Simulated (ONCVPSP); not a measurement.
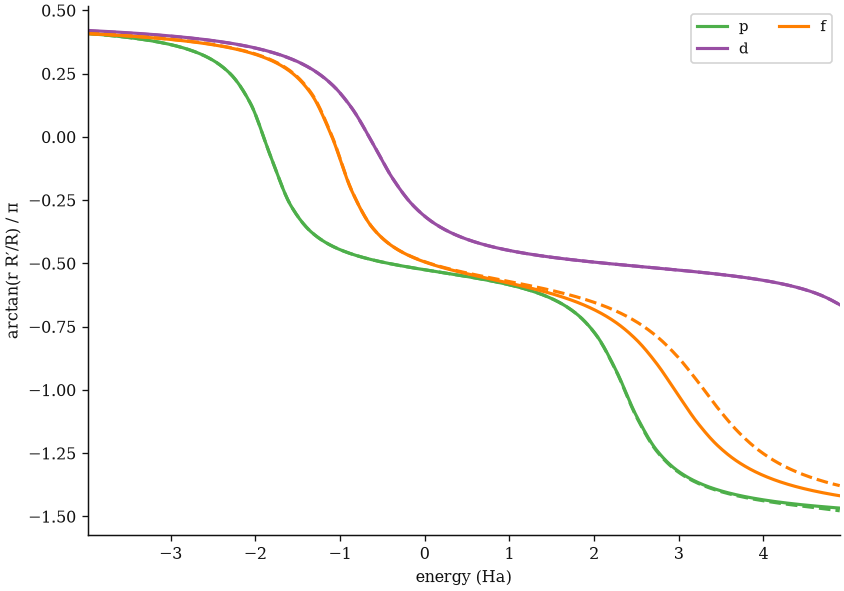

Figure 1. Unwrapped phase arctan(r R′/R) in units of π against energy, all-electron (solid) and pseudo (dashed); the pseudo phase is matched to the all-electron one at the reference energy. Here R(r) is the radial function. Not drawn: s: not judged, the stored energies step over a narrow level.

- Poles, where the radial function vanishes at the test radius: p: all-electron at -0.4 Ha, pseudo at -0.4 Ha; d: all-electron at 2.1 Ha, pseudo at 2.1 Ha; f: all-electron at 0.0 Ha, pseudo at 0.1 Ha.
- Range over which the phases agree within 0.05 rad: p: over the whole range drawn; d: over the whole range drawn; f: up to about 1.6 Ha. The potential isn't sound: its ghost test gives GHOST(-) flagged for s at -15.2 eV; GHOST(+) flagged for p at 150.0 eV.

# Pseudopotential generation for Es

Einsteinium (Es, Z = 99), core [Xe] 4f14 5d10, reference valence 5f11 6s2 6p6 7s0.5 (an ion of charge +1.5), valence charge 21. Computed at this level: ONCV potential, Wu-Cohen, scalar-relativistic, made with ONCVPSP 4.0.1.

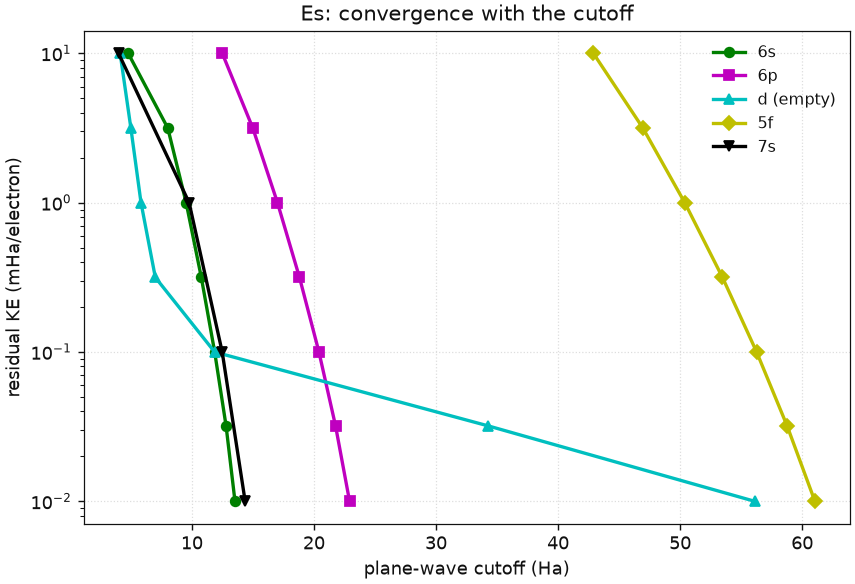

Figure 2. Residual kinetic energy of the pseudo-waves (the first of each channel, and further valence shells) beyond the plane-wave cutoff, as the generator prints it.

- Cutoffs for the occupied states: 50 Ha for 1 mHa and 56 Ha for 0.1 mHa per electron. The first is set by 5f.
- Cutoffs for 1 mHa per electron: 5f: 50 Ha; 6p: 17 Ha; 7s: 9.8 Ha; 6s: 9.5 Ha; d (empty): 5.8 Ha.
- Hardest wave at 1 mHa per electron: 5f, with rc = 1.60 bohr and qcut = 11.7 1/bohr. The optimisation minimises, but can't always remove, the kinetic energy above qcut²/2 = 68.4 Ha, and a larger rc would as a rule soften the wave at some cost in transferability.

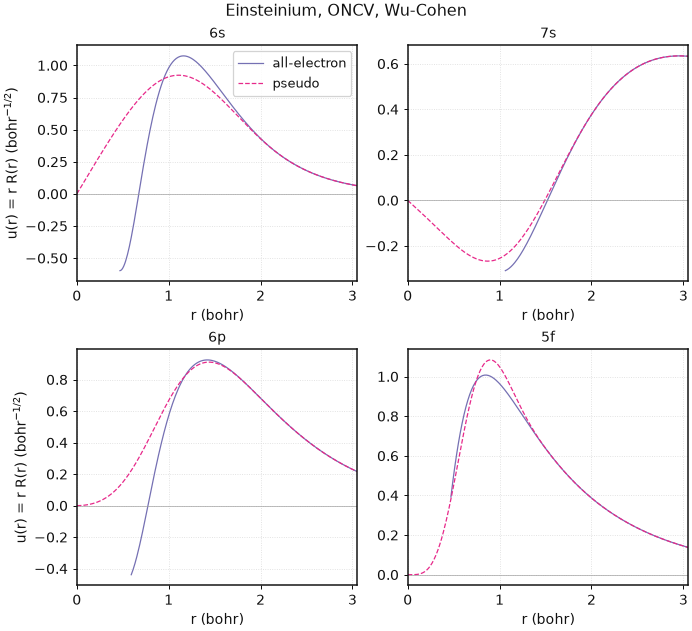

Figure 3. Partial waves u(r) = r R(r), all-electron (solid) and pseudo (dashed). The innermost oscillations of some all-electron curves aren't drawn. Reference configuration 5f11 6s2 6p6 7s0.5.

- Matching radii: 6s at 2.35 bohr; 7s at 2.35 bohr; 6p at 2.00 bohr; 5f at 1.60 bohr. The curves merge smoothly, so the plot gives these only roughly.
- Nodes of the pseudo-waves: 6s has no node; 7s has a node at about 1.5 bohr; 6p has no node; 5f has no node. A node in 7s is expected, since a lower shell of the same l is also in the valence and the two must stay orthogonal.

These pictures come from the run below.

**Input**
```
# ATOM AND REFERENCE CONFIGURATION
# atsym  z   nc   nv     iexc    psfile
  Es 99.00   13    4  -118130      upf
#
#   n    l    f
    1    0    2.00
    2    0    2.00
    2    1    6.00
    3    0    2.00
    3    1    6.00
    3    2   10.00
    4    0    2.00
    4    1    6.00
    4    2   10.00
    4    3   14.00
    5    0    2.00
    5    1    6.00
    5    2   10.00
    5    3   11.00
    6    0    2.00
    6    1    6.00
    7    0    0.50
#
# PSEUDOPOTENTIAL AND OPTIMIZATION
# lmax
    3
#
#   l,   rc,      ep,       ncon, nbas, qcut
    0    2.35    0.00    4    8    5.60
    1    2.00    0.00    4    7    7.30
    2    1.90    0.06    4    8    3.90
    3    1.60    0.00    3    8   11.70
#
# LOCAL POTENTIAL
# lloc, lpopt,  rc(5),   dvloc0
    4    5    1.40   -1.00
#
# VANDERBILT-KLEINMAN-BYLANDER PROJECTORs
# l, nproj, debl
    0    2    2.00
    1    2    2.40
    2    3    2.40
    3    1    2.40
#
# MODEL CORE CHARGE
# icmod, fcfact, rcfact
    2    0.45    1.20
#
# LOG DERIVATIVE ANALYSIS
# epsh1, epsh2, depsh
   -4.00    5.00    0.02
#
# OUTPUT GRID
# rlmax, drl
    6.00    0.01
#
# TEST CONFIGURATIONS
# ncnf
    4
# nvcnf
#   n    l    f
    4
    5    3   11.00
    6    0    2.00
    6    1    6.00
    7    0    2.00
#
    4
    5    3   11.00
    6    0    2.00
    6    1    6.00
    7    0    1.00
#
    4
    5    3   11.00
    6    0    2.00
    6    1    6.00
    7    0    0.00
#
    5
    5    3   11.00
    6    0    2.00
    6    1    6.00
    7    0    1.50
    6    2    0.50
#
```

Launched with:
```bash
oncvpsp.x < Es.dat > Es.out
```

**Output (extracts)**
```
ONCVPSP  (Optimized Norm-Conservinng Vanderbilt PSeudopotential)
scalar-relativistic version 4.0.1

#   n    l    f        energy (Ha)
    1    0    2.00    -5.1219698E+03
    2    0    2.00    -9.8588886E+02
    2    1    6.00    -7.9423486E+02
    3    0    2.00    -2.5486221E+02
    3    1    6.00    -2.0262511E+02
    3    2   10.00    -1.6275375E+02
    4    0    2.00    -6.7876426E+01
    4    1    6.00    -5.0891269E+01
    4    2   10.00    -3.5707707E+01
    4    3   14.00    -2.0252459E+01
    5    0    2.00    -1.5809553E+01
    5    1    6.00    -1.0384912E+01
    5    2   10.00    -5.2161399E+00
    5    3   11.00    -5.5294640E-01
    6    0    2.00    -2.5285960E+00
    6    1    6.00    -1.2910186E+00
    7    0    0.50    -4.5220050E-01

Reference configufation results
  iterations    29
  all-electron total energy (Ha)   -3.38286027D+04

Begin loop to  construct optimized pseudo wave functions
and semi-local pseudopoentials for all angular momenta

Calculating optimized projector #   1

 for l=   0

    Fraction of norm inside rc  0.984986
    Optimizing pswf for qcut=   5.60 a_B^-1,  ecut=  15.69 Ha
    Residual kinetic energy error=  4.65D-07 Ha

    Energy error per electron        Cutoff
         Ha          eV             Ha
         0.01000     0.27211        4.78
         0.00100     0.02721        9.53
         0.00010     0.00272       11.86
         0.00001     0.00027       13.53

Calculating optimized projector #   2

 for l=   0

    Fraction of norm inside rc  0.155107
    Optimizing pswf for qcut=   5.60 a_B^-1,  ecut=  15.69 Ha
    Residual kinetic energy error=  2.34D-06 Ha

    Energy error per electron        Cutoff
         Ha          eV             Ha
         0.01000     0.27211        3.99
         0.00100     0.02721        9.77
         0.00010     0.00272       12.48
         0.00001     0.00027       14.36

   Wellstate for l =  1  n =  8
     eigenvalue =   1.1090
     asymptotic potential =   1.6090
     half-point radius =  3.9842

Calculating optimized projector #   1

 for l=   1

    Fraction of norm inside rc  0.779840
    Optimizing pswf for qcut=   7.29 a_B^-1,  ecut=  26.60 Ha
    Residual kinetic energy error=  2.92D-07 Ha

    Energy error per electron        Cutoff
         Ha          eV             Ha
         0.01000     0.27211       12.49
         0.00100     0.02721       17.01
         0.00010     0.00272       20.41
         0.00001     0.00027       22.92

Calculating optimized projector #   2

 for l=   1

    Fraction of norm inside rc  0.074438
    Optimizing pswf for qcut=   7.29 a_B^-1,  ecut=  26.60 Ha
    Residual kinetic energy error=  1.21D-06 Ha

    Energy error per electron        Cutoff
         Ha          eV             Ha
         0.01000     0.27211       11.69
         0.00100     0.02721       17.31
         0.00010     0.00272       21.27
         0.00001     0.00027       24.17

WARNING wellstate: moderately localized bound state found for n= 6 l=  2
WARNING scattering state with energy  0.05000000
WARNING will be used for the first projector

   Wellstate for l =  2  n =  7
     eigenvalue =   0.0500
     asymptotic potential =   0.5500
     half-point radius =  7.0901

   Wellstate for l =  2  n =  8
     eigenvalue =   2.4500
     asymptotic potential =   2.9500
     half-point radius =  3.5498

   Wellstate for l =  2  n =  9
     eigenvalue =   4.8500
     asymptotic potential =   5.3500
     half-point radius =  3.4649

Calculating optimized projector #   1

 for l=   2

    Fraction of norm inside rc  0.098993
    Optimizing pswf for qcut=   3.90 a_B^-1,  ecut=   7.61 Ha
    Residual kinetic energy error=  1.65D-04 Ha

    Energy error per electron        Cutoff
         Ha          eV             Ha
         0.01000     0.27211        4.12
         0.00100     0.02721        5.83
         0.00010     0.00272       11.86
         0.00001     0.00027       56.11

Calculating optimized projector #   2

 for l=   2

    Fraction of norm inside rc  0.096782
    Optimizing pswf for qcut=   3.90 a_B^-1,  ecut=   7.61 Ha
    Residual kinetic energy error=  2.00D-03 Ha

    Energy error per electron        Cutoff
         Ha          eV             Ha
         0.01000     0.27211        6.66
         0.00100     0.02721       10.50
         0.00010     0.00272       38.33
         0.00001     0.00027       82.65

Calculating optimized projector #   3

 for l=   2

    Fraction of norm inside rc  0.072932
    Optimizing pswf for qcut=   3.90 a_B^-1,  ecut=   7.61 Ha
    Residual kinetic energy error=  8.99D-02 Ha

    Energy error per electron        Cutoff
         Ha          eV             Ha
         0.01000     0.27211       10.46
         0.00100     0.02721       44.72
         0.00010     0.00272       99.63
         0.00001     0.00027      111.16

Calculating optimized projector #   1

 for l=   3

    Fraction of norm inside rc  0.833963
    Optimizing pswf for qcut=  11.71 a_B^-1,  ecut=  68.54 Ha
    Residual kinetic energy error=  1.37D-07 Ha

    Energy error per electron        Cutoff
         Ha          eV             Ha
         0.01000     0.27211       42.89
         0.00100     0.02721       50.38
         0.00010     0.00272       56.27
         0.00001     0.00027       61.04

Construct Vanderbilt / Kleinmman-Bylander projectors

B matrix Hermiticity error, ll=   0
   1   2    2.8072E-04

  Orthonormal projector coefficients  1.0360E+01  1.5248E+00

B matrix Hermiticity error, ll=   1
   1   2   -2.7237E-04

  Orthonormal projector coefficients  1.0104E+01  1.3208E+00

B matrix Hermiticity error, ll=   2
   1   2    1.2230E-04
   1   3   -2.0487E-04
   2   3    1.6865E-04

  Orthonormal projector coefficients  2.2144E+01  5.7503E+00  8.2516E-01

Model core correction analysis
  based on d2Exc/dn_idn_j

d2excae - all-electron derivatives

   -1.509689D-02   -1.426582D-02   -1.065147D-02   -2.996404D-03
   -1.426572D-02   -2.061835D-02   -1.628213D-02   -1.824154D-03
   -1.065132D-02   -1.628208D-02   -1.894788D-02   -6.131890D-03
   -3.002080D-03   -1.822463D-03   -6.138419D-03   -3.994260D-02

d2excps - pseudofunction derivatives with no core correction

   -2.616574D-02   -2.257902D-02   -1.418947D-02   -3.716631D-03
   -2.257881D-02   -2.776781D-02   -1.599070D-02   -2.739184D-03
   -1.418938D-02   -1.599067D-02   -1.999483D-02   -6.147369D-03
   -3.722323D-03   -2.738291D-03   -6.153847D-03   -4.006067D-02

rms 2nd derivative error    4.615735E-03

amplitude prefactor, scale prefactor
    8.7154    1.2221

d2excps - pseudofunction derivatives with core correction

   -1.743712D-02   -1.568042D-02   -1.228292D-02   -3.036070D-03
   -1.568040D-02   -1.621696D-02   -1.431602D-02   -1.597317D-03
   -1.228278D-02   -1.431589D-02   -1.916415D-02   -6.020156D-03
   -3.041736D-03   -1.595614D-03   -6.026643D-03   -3.993649D-02

rms 2nd derivative error    1.621804E-03

Pseudoatom total energy -143.135566

Diagnostic tests using Vanderbilt-Kleinman-Bylander pseudopotentials
  1 or more projectors used as specified by nproj input data

   l    rcore       rmatch      e in        delta e   norm test  slope test

   0   2.3557475   2.4272731  -2.5285960   0.0000006   1.0001682   1.0001529
   0   2.3557475   2.4272731  -0.4522005   0.0000021   0.9999625   0.9999445

   1   2.0043948   2.0652525  -1.2910186  -0.0000035   1.0001076   1.0001180
   1   2.0043948   2.0652525   1.1089814   0.0000285   1.0003612   1.0003612

   2   1.9107304   1.9687443   0.0500000   0.0000096   1.0001759   1.0001759
   2   1.9107304   1.9687443   2.4500000   0.0000050   1.0003812   1.0003812
   2   1.9107304   1.9687443   4.8500000   0.0001601   1.0004376   1.0004376

   3   1.6064158   1.6551901  -0.5529464  -0.0000071   0.9999980   0.9999924

 Testing for bound ghosts
   n   l    E NL Schr. Eq   E Basis Diag.   E Cutoff

   1   0       -2.528595       -2.528593     47.89
       0                       -0.559933     47.89  WARNING - GHOST(-)
   2   0       -0.452198       -0.446379     47.89

   2   1       -1.291022       -1.290999     55.50

   3   2       -0.351158       -0.335480    121.24

   4   3       -0.552954       -0.552260    114.98

 Testing for highly-localized positive-energy ghosts
       l    <radius>/rc     E Basis Diag.   E Cutoff

       1        0.728671        5.510952     55.50  WARNING - GHOST(+)

Test configuration 0

   n   l     f        eae           eps        diff
   1   0  2.0000-5121.96975896
   2   0  2.0000 -985.88886394
   2   1  6.0000 -794.23485895
   3   0  2.0000 -254.86220600
   3   1  6.0000 -202.62510784
   3   2 10.0000 -162.75374802
   4   0  2.0000  -67.87642612
   4   1  6.0000  -50.89126902
   4   2 10.0000  -35.70770699
   4   3 14.0000  -20.25245872
   5   0  2.0000  -15.80955349
   5   1  6.0000  -10.38491158
   5   2 10.0000   -5.21613986
   5   3 11.0000   -0.55294640   -0.55295353   -7.13D-06
   6   0  2.0000   -2.52859596   -2.52859539    5.63D-07
   6   1  6.0000   -1.29101863   -1.29102217   -3.54D-06
   7   0  0.5000   -0.45220050   -0.45219836    2.15D-06

    Total energies and differences
      AE_ref= -3.38286027D+04  AE_tst= -3.38286027D+04  dif=  0.00D+00
      PS_ref= -1.43135566D+02  PS_tst= -1.43135566D+02  dif=  5.68D-13
      PSP excitation error= -5.68D-13

Test configuration 1

psatom: WARNING lschvkbb convergence error n,l,iter=   2   0  38
ea(ii),et,emin,emax -2.382770E-01 -2.621047E-01 -2.621047E-01 -2.621047E-01
run_config: WARNING for fully non-local PS atom, stg. 1
 WARNING no output for configuration 2

Test configuration 2

   n   l     f        eae           eps        diff
   1   0  2.0000-5121.83085828
   2   0  2.0000 -985.75065561
   2   1  6.0000 -794.09664453
   3   0  2.0000 -254.72459393
   3   1  6.0000 -202.48750099
   3   2 10.0000 -162.61612526
   4   0  2.0000  -67.73872632
   4   1  6.0000  -50.75355534
   4   2 10.0000  -35.56999946
   4   3 14.0000  -20.11481450
   5   0  2.0000  -15.67178286
   5   1  6.0000  -10.24699808
   5   2 10.0000   -5.07796804
   5   3 11.0000   -0.41449341   -0.41415336    3.40D-04
   6   0  2.0000   -2.38882102   -2.38873647    8.46D-05
   6   1  6.0000   -1.15209403   -1.15222824   -1.34D-04
   7   0  1.0000   -0.34516434   -0.34513361    3.07D-05

    Total energies and differences
      AE_ref= -3.38286027D+04  AE_tst= -3.38288015D+04  dif= -1.99D-01
      PS_ref= -1.43135566D+02  PS_tst= -1.43334554D+02  dif= -1.99D-01
      PSP excitation error=  1.47D-04

Test configuration 3

   n   l     f        eae           eps        diff
   1   0  2.0000-5122.11745441
   2   0  2.0000 -986.03574684
   2   1  6.0000 -794.38174693
   3   0  2.0000 -255.00840066
   3   1  6.0000 -202.77129597
   3   2 10.0000 -162.89995449
   4   0  2.0000  -68.02271831
   4   1  6.0000  -51.03757564
   4   2 10.0000  -35.85400570
   4   3 14.0000  -20.39868494
   5   0  2.0000  -15.95590926
   5   1  6.0000  -10.53142043
   5   2 10.0000   -5.36292014
   5   3 11.0000   -0.69979799   -0.70005457   -2.57D-04
   6   0  2.0000   -2.67686771   -2.67679401    7.37D-05
   6   1  6.0000   -1.43769159   -1.43750109    1.91D-04

    Total energies and differences
      AE_ref= -3.38286027D+04  AE_tst= -3.38283480D+04  dif=  2.55D-01
      PS_ref= -1.43135566D+02  PS_tst= -1.42880711D+02  dif=  2.55D-01
      PSP excitation error= -1.76D-04

Test configuration 4

psatom: WARNING lschvkbb convergence error n,l,iter=   2   0  77
ea(ii),et,emin,emax -2.436207E-01 -2.679827E-01 -2.679827E-01 -2.679827E-01
run_config: WARNING for fully non-local PS atom, stg. 1
 WARNING no output for configuration 5
```

**Results in brief**

- outcome: generated, with a ghost state
- cutoffs needed: 50 Ha and 56 Ha (the cutoffs at which the residual kinetic energy of the hardest occupied pseudo-wave falls to 1 and 0.1 mHa per electron)
- ghost test: GHOST(-) flagged for s at -15.2 eV; GHOST(+) flagged for p at 150.0 eV
- configuration tests: 2 of 4 tests not solved
- rms error of d²Exc/dni dnj: 4.62 mHa without and 1.62 mHa with the model core
- largest excitation error among the tests solved: -4.8 meV (all-electron minus pseudo) for 5f11 6s2 6p6 7s0
- range over which the phases arctan(r R′/R) at the test radius agree within 0.05 rad (a looser test near the poles than one of phase shifts): p: over the whole range computed; d: over the whole range computed; f: up to about 1.6 Ha; s: not judged, the stored energies step over a narrow level
- hardware: 1 CPU thread, shared host
- wall time: 7.9 s

**Notes**

The potential has a bound ghost state, so it can't be used as it stands. Warnings of the program, in the generation or the tests: wellstate: moderately localized bound state found for n= 6 l= 2; psatom: WARNING lschvkbb convergence error n,l,iter= 2 0 38.
